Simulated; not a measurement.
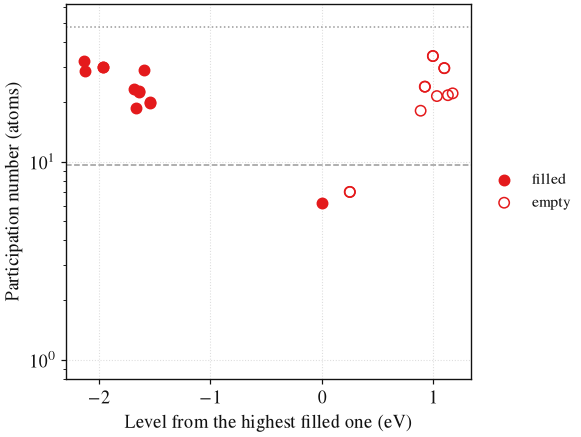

Levels near the gap of a 48-atom cell against the number of atoms over which each spreads (dotted: all atoms; dashed: a fifth of them). Host WSe₂ with W on a site of Se.

Calculation on W17Se31 (slab), 48 atoms in the cell; a = 13.08 Å, b = 13.08 Å, c = 18.00 Å, α = 90.00°, β = 90.00°, γ = 120.00°.

Level of theory: DFT, r2SCAN, PAW, plane waves, one k point, Γ, 500 eV cutoff, Fermi-Dirac smearing of 0.01 eV.

Which of these levels are localised (under the dashed line)?

3 of the 24 levels shown spread over less than a fifth of the cell: 0.00 eV (filled, over about 6 atoms, mostly W), 0.25 eV (empty, over about 7 atoms, mostly W) and 0.25 eV (empty, over about 7 atoms, mostly W).

How far apart are the highest filled and the lowest empty level?

The lowest empty level lies 0.25 eV above the highest filled one.

One k point in a finite cell, so levels carry errors of tenths of an eV.

Timing: the r2SCAN single point behind this (48 atoms in its input) took 11 s of wall time on one NVIDIA H100 GPU, with 4 threads of AMD EPYC 7R13. The host was shared, so the time is rough. The program was a development build.
